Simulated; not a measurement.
Geometry relaxation of LaAu2Si2 (part 1 of 2)

The run: geometry relaxation of LaAu2Si2 (I4/mmm, 5 atoms in the cell). Method and program: DFT PBEsol, scalar-relativistic, plane waves, PAW, no spin polarisation.

Figures and captions count atoms from 1; the log counts them from 0 in places.

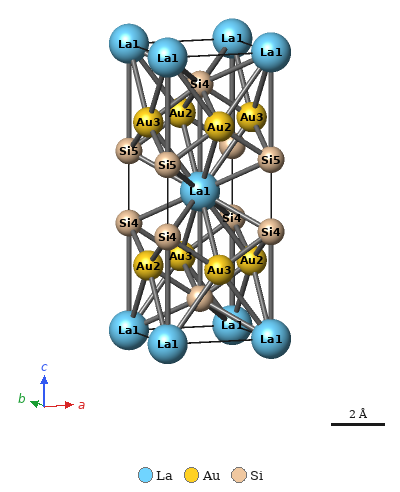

Figure 1. The input geometry (ball-and-stick view of the cell 2 times as large as that of the calculation, set on its symmetry axes, seen slightly off an axis; atoms are numbered from 1 in the order of the input).

Results in brief

| quantity | value |
| --- | --- |
| outcome | converged |
| space group (tolerance 0.01 Å) | I4/mmm (139) |
| electrons treated | 57 |
| free energy | −33422.0742 eV |
| Fermi energy | 15.020 eV |
| gap on the k-point mesh | none (metallic) |
| pressure | −0.55 GPa |
| final volume | 95.74 Å³ |
| largest force (length of the vector) at the end | 0.004 eV/Å |
| final cell | a = 5.958 Å, b = 5.958 Å, c = 5.958 Å, α = 137.40°, β = 137.40°, γ = 61.82° |
| hardware | 8 threads of Arm Neoverse V2, 24 GiB of memory available, shared host |
| wall time | 14 s (CPU time 1.8 min) |
| peak memory | 0.7 GiB |

Spin–orbit coupling is left out, which matters for Au.

The input
```yaml
crystal:
  lattice:
    - [-2.090790248, 2.090790248, 5.4753863425]
    - [2.090790248, -2.090790248, 5.4753863425]
    - [2.090790248, 2.090790248, -5.4753863425]
  atoms:
    - { symbol: La, position: [0.0, 0.0, 0.0] }
    - { symbol: Au, position: [0.75, 0.25, 0.5] }
    - { symbol: Au, position: [0.25, 0.75, 0.5] }
    - { symbol: Si, position: [0.374, 0.374, 0.0] }
    - { symbol: Si, position: [0.626, 0.626, 0.0] }
basis:
  ecutwfc: 420
  ecutrho_ratio: 4
kpoints:
  mp_grid: { grid: [10, 10, 10] }
hamiltonian:
  xc: pbesol
scf:
  occupations: { method: gaussian, width: 0.05 }
output:
  forces: true
  stress: true
  eigenvalues: true
relax:
  f_tol: 0.02
  max_steps: 40
  cell: { stress_tol: 0.2, fix: [volume] }
```

Run as:
```bash
dft run input.yaml --threads 8 --pin off --max-ram 15360MiB --backend cpu --events-out ev --progress --plain --runs-dir out
```

What the program printed
```
basis.fft_grid_basis auto: the FFT boxes are laid along the combinations [[1, 0, 1], [0, 1, 1], [0, 0, 1]] of the cell's own vectors, 4.182, 4.182 and 6.223 Å long. The dense box has 30×30×45 points. Along the cell's own vectors, as sized, it would have 45×45×45, 2.25 times as many. Of the 16 symmetry operations that the crystal satisfies within crystal.symmetry.tolerance (time reversal apart; of a slab, those that keep its plane) the dense box along the cell's own vectors carries 16, and the one as laid loses 12 of those. basis.fft_grid_basis: typed keeps the cell's own vectors: state it where this run's energies or levels are differenced outside the engine with another run's, or held beside a run that keeps those vectors.
Engine: dft, aarch64-unknown-linux-gnu
Pseudopotentials: kind: paw
Pseudopotential: La, paw, valence charge 11, recommended cutoff 420 eV (normal), La.paw
Pseudopotential: Au, paw, valence charge 19, recommended cutoff 420 eV (normal), Au.paw
Pseudopotential: Si, paw, valence charge 4, recommended cutoff 420 eV (normal), Si.paw
Functional definition: PBEsol
  exchange = pbesol_x
  correlation = pbesol_c
Crystal: 5 atoms, lattice volume = 95.740 Å³
Basis set: ecut = 420 eV, 1879 PW (Γ), FFT grids on a1+a3, a2+a3, a3, exchange–correlation on 60×60×90 points (8 copies of the dense FFT grid, shifted against one another)
Bands: 35, of which v1, the nominal top of the filled ones, is band 29 counted from 1 (28 counted from 0)
Symmetry: 16 space group operations
Space group: I4/mmm (ITA 139), of the structure as read, at distance tolerance 4.6e-5 Å
k-points: 102 of 1000
Non-local potential: La, projectors of the file, l = 0: 3, l = 1: 2, l = 2: 2, l = 3: 3
Non-local potential: Au, projectors of the file, l = 0: 3, l = 1: 2, l = 2: 2, l = 3: 1
Non-local potential: Si, projectors of the file, l = 0: 2, l = 1: 2, l = 2: 2
PAW form: soft (Blöchl's): semilocal exchange-correlation on the pseudo side does not see the compensation charge
PAW frozen core: La, regenerated for the run's functional, and the local potential with it (the file was generated under x = pbe(κ = 0.804, μ = 0.2195149727645171), c = pbe(β = 0.06672455060314922))
PAW frozen core: Au, regenerated for the run's functional, and the local potential with it (the file was generated under x = pbe(κ = 0.804, μ = 0.2195149727645171), c = pbe(β = 0.06672455060314922))
PAW frozen core: Si, regenerated for the run's functional, and the local potential with it (the file was generated under x = pbe(κ = 0.804, μ = 0.2195149727645171), c = pbe(β = 0.06672455060314922))
PAW one-centre angular grid: La, 590 points (default); XC on 64 Gauss nodes
PAW one-centre angular grid: Au, 590 points (default); XC on 64 Gauss nodes
PAW one-centre angular grid: Si, 110 points (default); XC on 64 Gauss nodes
Initial density: superposition of atomic densities (neutral atoms: chi_scale 0, normalization atom), corrected by the library's trained network
Initial wavefunctions: pseudopotential atomic-orbital guess
Functional: x = pbesol(κ = 0.804, μ = 0.12345679012345678), c = pbesol(β = 0.046)
SCF iter   1: F=—  HF=-33421.580309 eV  |F-HF|=—  |Δ(HF+E_count)|=         —  Δρ=3.56e-3  dr2=1.81e-2  ethr=1.77e-3  ⟨swp⟩=6.2  Hψ=14278  notcnv=0
preconditioner: auto → Kerker (q_TF=auto, 2.502 Å⁻¹)  [metal: Δε(μ)=0.020 eV  Ē_g=8.638 eV  σ=0.050 eV  W_gap=0.22  n_scr=32 (ndim 8)  ℏωp=23.7 eV  f_vac=0.000  D(μ)=1.50/eV (n_scr^D=10)]
SCF iter   2: F=—  HF=-33421.577971 eV  |F-HF|=—  |Δ(HF+E_count)|=   2.34e-3  Δρ=2.02e-3  dr2=6.92e-3  ethr=3.18e-5  ⟨swp⟩=2.3  Hψ=7028  notcnv=0  defer=202
SCF iter   3: F=—  HF=-33421.576048 eV  |F-HF|=—  |Δ(HF+E_count)|=   1.92e-3  Δρ=4.50e-4  dr2=3.86e-4  ethr=1.21e-5  ⟨swp⟩=2.0  Hψ=5096  notcnv=0  defer=202
SCF iter   4: F=—  HF=-33421.575918 eV  |F-HF|=—  |Δ(HF+E_count)|=   1.30e-4  Δρ=1.36e-4  dr2=1.41e-5  ethr=6.78e-7  ⟨swp⟩=2.0  Hψ=5846  notcnv=0  defer=202
SCF iter   5: F=—  HF=-33421.575908 eV  |F-HF|=—  |Δ(HF+E_count)|=   1.00e-5  Δρ=3.86e-5  dr2=1.87e-6  ethr=2.47e-8  ⟨swp⟩=2.3  Hψ=5582  notcnv=0  defer=202
SCF iter   6: F=-33421.575908 eV  HF=-33421.575908 eV  |F-HF|=1.77e-8  |Δ(HF+E_count)|=   3.29e-7  Δρ=9.72e-6  dr2=8.73e-8  ethr=1.75e-10  ⟨swp⟩=9.4  Hψ=19086  notcnv=0
SCF 1 converged in 6 iterations: F = -33421.575908 eV  dr2 = 8.73e-8
  greatest PAW one-centre occupation: 1.001 electrons in one spin orbital (limit 2), on the Au atom at site 2 (counted from 0), in its partial waves of l = 0
relax step   1: F+E_penalty+E_count = -33421.57590794 eV  Δ(F+E_penalty+E_count) = +0.000e0 eV  max|allowed force component| = 1.656e0 eV/Å  Δτ_max = 0.0000 Å  P = +2.553 GPa  Ω = 95.740 Å³  fix = [volume]  reactions: volume +2.553 GPa  (6 SCF iters, dr2 threshold 1.00e-7 eV, accepted)
Basis set: ecut = 420 eV, 1889 PW (Γ), FFT grids on a1+a3, a2+a3, a3, exchange–correlation on 60×60×90 points (8 copies of the dense FFT grid, shifted against one another)
Initial density: handed on by an earlier stage of this run
Initial wavefunctions: those handed on with the density
iter 1 solved again at ethr=7.55e-5 eV; its pass at ethr=3.10e-3 eV (dr2=4.30e-2 eV) is discarded
SCF iter   1: F=—  HF=-33422.067535 eV  |F-HF|=—  |Δ(HF+E_count)|=         —  Δρ=6.66e-3  dr2=4.39e-2  ethr=7.55e-5  ⟨swp⟩=2.0  Hψ=24197  notcnv=0
preconditioner: auto → Kerker (q_TF=auto, 2.502 Å⁻¹)  [metal: Δε(μ)=0.011 eV  Ē_g=8.557 eV  σ=0.050 eV  W_gap=0.12  n_scr=32 (ndim 8)  ℏωp=23.7 eV  f_vac=0.000  D(μ)=1.23/eV (n_scr^D=2)]
SCF iter   2: F=—  HF=-33422.057360 eV  |F-HF|=—  |Δ(HF+E_count)|=   1.02e-2  Δρ=4.06e-3  dr2=1.79e-2  ethr=7.55e-5  ⟨swp⟩=1.2  Hψ=3604  notcnv=0  defer=1
SCF iter   3: F=—  HF=-33422.051340 eV  |F-HF|=—  |Δ(HF+E_count)|=   6.02e-3  Δρ=4.54e-4  dr2=1.39e-4  ethr=3.14e-5  ⟨swp⟩=2.4  Hψ=6097  notcnv=0  defer=6
SCF iter   4: F=—  HF=-33422.051286 eV  |F-HF|=—  |Δ(HF+E_count)|=   5.35e-5  Δρ=1.62e-4  dr2=3.71e-5  ethr=2.43e-7  ⟨swp⟩=2.3  Hψ=6456  notcnv=0  defer=6
SCF iter   5: F=—  HF=-33422.051280 eV  |F-HF|=—  |Δ(HF+E_count)|=   6.06e-6  Δρ=5.37e-5  dr2=5.75e-6  ethr=6.51e-8  ⟨swp⟩=2.3  Hψ=5805  notcnv=0  defer=6
SCF iter   6: F=-33422.051279 eV  HF=-33422.051279 eV  |F-HF|=2.63e-7  |Δ(HF+E_count)|=   1.08e-6  Δρ=1.99e-5  dr2=4.44e-7  ethr=8.77e-10  ⟨swp⟩=7.5  Hψ=22014  notcnv=0
the search or the solves at the SCF's close seem to have found levels that the self-consistency loop had missed (the run counts 2). By its estimate they hold under 1e-12 electrons; where the run keeps them, the occupations were computed again with them
SCF 2 converged in 6 iterations: F = -33422.051279 eV  dr2 = 4.44e-7
relax step   2: F+E_penalty+E_count = -33422.05127905 eV  Δ(F+E_penalty+E_count) = -4.754e-1 eV  max|allowed force component| = 3.803e-1 eV/Å  Δτ_max = 0.1046 Å  P = -0.574 GPa  Ω = 95.740 Å³  energy of the carried Pulay correction = +9.714e-16 eV  fix = [volume]  reactions: volume -0.574 GPa  (6 SCF iters, dr2 threshold 5.00e-7 eV, accepted)
Basis set: ecut = 420 eV, 1865 PW (Γ), FFT grids on a1+a3, a2+a3, a3, exchange–correlation on 60×60×90 points (8 copies of the dense FFT grid, shifted against one another)
iter 1 solved again at ethr=1.71e-5 eV; its pass at ethr=3.10e-3 eV (dr2=9.77e-3 eV) is discarded
SCF iter   1: F=—  HF=-33422.072587 eV  |F-HF|=—  |Δ(HF+E_count)|=         —  Δρ=2.92e-3  dr2=9.98e-3  ethr=1.71e-5  ⟨swp⟩=2.2  Hψ=23447  notcnv=0
preconditioner: auto → Kerker (q_TF=auto, 2.502 Å⁻¹)  [metal: Δε(μ)=0.014 eV  Ē_g=8.552 eV  σ=0.050 eV  W_gap=0.16  n_scr=32 (ndim 8)  ℏωp=23.7 eV  f_vac=0.000  D(μ)=1.89/eV (n_scr^D=10)]
SCF iter   2: F=—  HF=-33422.070153 eV  |F-HF|=—  |Δ(HF+E_count)|=   2.43e-3  Δρ=1.82e-3  dr2=4.08e-3  ethr=1.71e-5  ⟨swp⟩=1.3  Hψ=3656  notcnv=0
SCF iter   3: F=—  HF=-33422.068745 eV  |F-HF|=—  |Δ(HF+E_count)|=   1.41e-3  Δρ=2.49e-4  dr2=7.12e-5  ethr=7.16e-6  ⟨swp⟩=2.0  Hψ=5278  notcnv=0
SCF iter   4: F=—  HF=-33422.068720 eV  |F-HF|=—  |Δ(HF+E_count)|=   2.44e-5  Δρ=7.81e-5  dr2=1.62e-5  ethr=1.25e-7  ⟨swp⟩=2.0  Hψ=6431  notcnv=0
SCF iter   5: F=—  HF=-33422.068716 eV  |F-HF|=—  |Δ(HF+E_count)|=   4.46e-6  Δρ=2.64e-5  dr2=1.40e-6  ethr=2.85e-8  ⟨swp⟩=2.1  Hψ=5899  notcnv=0
SCF iter   6: F=-33422.068715 eV  HF=-33422.068715 eV  |F-HF|=6.23e-8  |Δ(HF+E_count)|=   2.98e-7  Δρ=1.09e-5  dr2=1.14e-7  ethr=8.77e-10  ⟨swp⟩=8.9  Hψ=20247  notcnv=0
SCF 3 converged in 6 iterations: F = -33422.068715 eV  dr2 = 1.14e-7
relax step   3: F+E_penalty+E_count = -33422.06871544 eV  Δ(F+E_penalty+E_count) = -1.744e-2 eV  max|allowed force component| = 3.113e-1 eV/Å  Δτ_max = 0.0256 Å  P = -0.642 GPa  Ω = 95.740 Å³  energy of the carried Pulay correction = -3.154e-18 eV  fix = [volume]  reactions: volume -0.642 GPa  (6 SCF iters, dr2 threshold 5.00e-7 eV, accepted)
iter 1 solved again at ethr=3.93e-6 eV; its pass at ethr=3.10e-3 eV (dr2=2.24e-3 eV) is discarded
SCF iter   1: F=—  HF=-33422.074342 eV  |F-HF|=—  |Δ(HF+E_count)|=         —  Δρ=1.15e-3  dr2=2.53e-3  ethr=3.93e-6  ⟨swp⟩=2.4  Hψ=18160  notcnv=0
preconditioner: auto → Kerker (q_TF=auto, 2.502 Å⁻¹)  [metal: Δε(μ)=0.024 eV  Ē_g=8.564 eV  σ=0.050 eV  W_gap=0.26  n_scr=32 (ndim 8)  ℏωp=23.7 eV  f_vac=0.000  D(μ)=2.13/eV (n_scr^D=10)]
SCF iter   2: F=—  HF=-33422.073846 eV  |F-HF|=—  |Δ(HF+E_count)|=   4.96e-4  Δρ=6.79e-4  dr2=1.03e-3  ethr=3.93e-6  ⟨swp⟩=1.6  Hψ=3735  notcnv=0
SCF iter   3: F=—  HF=-33422.073516 eV  |F-HF|=—  |Δ(HF+E_count)|=   3.30e-4  Δρ=1.21e-4  dr2=1.83e-5  ethr=1.81e-6  ⟨swp⟩=2.0  Hψ=5263  notcnv=0
SCF iter   4: F=—  HF=-33422.073521 eV  |F-HF|=—  |Δ(HF+E_count)|=   5.33e-6  Δρ=4.48e-5  dr2=3.36e-6  ethr=3.22e-8  ⟨swp⟩=2.0  Hψ=6442  notcnv=0
SCF iter   5: F=-33422.073520 eV  HF=-33422.073521 eV  |F-HF|=7.91e-8  |Δ(HF+E_count)|=   7.07e-7  Δρ=1.07e-5  dr2=1.62e-7  ethr=8.77e-10  ⟨swp⟩=6.8  Hψ=22014  notcnv=0
SCF 4 converged in 5 iterations: F = -33422.073520 eV  dr2 = 1.62e-7
relax step   4: F+E_penalty+E_count = -33422.07352044 eV  Δ(F+E_penalty+E_count) = -4.805e-3 eV  max|allowed force component| = 5.732e-2 eV/Å  Δτ_max = 0.0212 Å  P = -0.490 GPa  Ω = 95.740 Å³  energy of the carried Pulay correction = -3.154e-18 eV  fix = [volume]  reactions: volume -0.490 GPa  (5 SCF iters, dr2 threshold 5.00e-7 eV, accepted)
iter 1 solved again at ethr=5.03e-7 eV; its pass at ethr=3.10e-3 eV (dr2=2.87e-4 eV) is discarded
SCF iter   1: F=—  HF=-33422.073891 eV  |F-HF|=—  |Δ(HF+E_count)|=         —  Δρ=2.88e-4  dr2=1.93e-4  ethr=5.03e-7  ⟨swp⟩=3.0  Hψ=19610  notcnv=0
preconditioner: auto → Kerker (q_TF=auto, 2.502 Å⁻¹)  [metal: Δε(μ)=0.003 eV  Ē_g=8.555 eV  σ=0.050 eV  W_gap=0.03  n_scr=32 (ndim 8)  ℏωp=23.7 eV  f_vac=0.000  D(μ)=2.03/eV (n_scr^D=10)]
SCF iter   2: F=—  HF=-33422.073861 eV  |F-HF|=—  |Δ(HF+E_count)|=   3.06e-5  Δρ=1.78e-4  dr2=8.74e-5  ethr=3.38e-7  ⟨swp⟩=1.2  Hψ=3610  notcnv=0
SCF iter   3: F=—  HF=-33422.073835 eV  |F-HF|=—  |Δ(HF+E_count)|=   2.52e-5  Δρ=3.39e-5  dr2=1.16e-6  ethr=1.53e-7  ⟨swp⟩=2.0  Hψ=6058  notcnv=0
SCF iter   4: F=—  HF=-33422.073835 eV  |F-HF|=—  |Δ(HF+E_count)|=   3.84e-7  Δρ=1.36e-5  dr2=2.97e-7  ethr=3.60e-10  ⟨swp⟩=8.8  Hψ=21757  notcnv=0
SCF iter   5: F=-33422.073835 eV  HF=-33422.073835 eV  |F-HF|=4.44e-9  |Δ(HF+E_count)|=   6.22e-8  Δρ=3.38e-6  dr2=1.38e-8  ethr=3.60e-10  ⟨swp⟩=5.9  Hψ=15937  notcnv=0
SCF 5 converged in 5 iterations: F = -33422.073835 eV  dr2 = 1.38e-8
relax step   5: F+E_penalty+E_count = -33422.07383500 eV  Δ(F+E_penalty+E_count) = -3.146e-4 eV  max|allowed force component| = 4.008e-3 eV/Å  Δτ_max = 0.0048 Å  P = -0.550 GPa  Ω = 95.740 Å³  energy of the carried Pulay correction = -3.154e-18 eV  fix = [volume]  reactions: volume -0.550 GPa  (5 SCF iters, dr2 threshold 2.05e-7 eV, accepted)
Basis set: ecut = 420 eV, 1865 PW (Γ), FFT grids on a1+a3, a2+a3, a3, exchange–correlation on 60×60×80 points (8 copies of the dense FFT grid, shifted against one another)
Initial wavefunctions: pseudopotential atomic-orbital guess (no wavefunctions were taken with the density)
iter 1 solved again at ethr=3.14e-7 eV; its pass at ethr=3.10e-3 eV (dr2=1.79e-4 eV) is discarded
SCF iter   1: F=—  HF=-33422.074122 eV  |F-HF|=—  |Δ(HF+E_count)|=         —  Δρ=2.76e-4  dr2=2.68e-6  ethr=3.14e-7  ⟨swp⟩=3.1  Hψ=24439  notcnv=0
preconditioner: auto → Kerker (q_TF=auto, 2.502 Å⁻¹)  [metal: Δε(μ)=0.022 eV  Ē_g=8.556 eV  σ=0.050 eV  W_gap=0.24  n_scr=32 (ndim 8)  ℏωp=23.7 eV  f_vac=0.000  D(μ)=2.06/eV (n_scr^D=10)]
SCF iter   2: F=—  HF=-33422.074148 eV  |F-HF|=—  |Δ(HF+E_count)|=   2.54e-5  Δρ=1.40e-4  dr2=6.87e-7  ethr=4.71e-9  ⟨swp⟩=1.9  Hψ=4069  notcnv=0
SCF iter   3: F=—  HF=-33422.074159 eV  |F-HF|=—  |Δ(HF+E_count)|=   1.11e-5  Δρ=2.42e-6  dr2=2.12e-9  ethr=1.20e-9  ⟨swp⟩=2.8  Hψ=6606  notcnv=0
SCF iter   4: F=-33422.074159 eV  HF=-33422.074159 eV  |F-HF|=2.18e-11  |Δ(HF+E_count)|=   1.22e-9  Δρ=4.19e-7  dr2=1.51e-10  ethr=1.40e-12  ⟨swp⟩=6.5  Hψ=16484  notcnv=0
SCF 6 converged in 4 iterations: F = -33422.074159 eV  dr2 = 1.51e-10
relax step   6: F+E_penalty+E_count = -33422.07415895 eV  Δ(F+E_penalty+E_count) = -3.240e-4 eV  max|allowed force component| = 3.855e-3 eV/Å  Δτ_max = 0.0000 Å  P = -0.546 GPa  Ω = 95.740 Å³  fix = [volume]  reactions: volume -0.546 GPa  stress off target by 1.33e-2 GPa on what of the cell is left free  SCF on the basis re-selected at this cell (its energy is not comparable with the rows above)  (4 SCF iters)
```
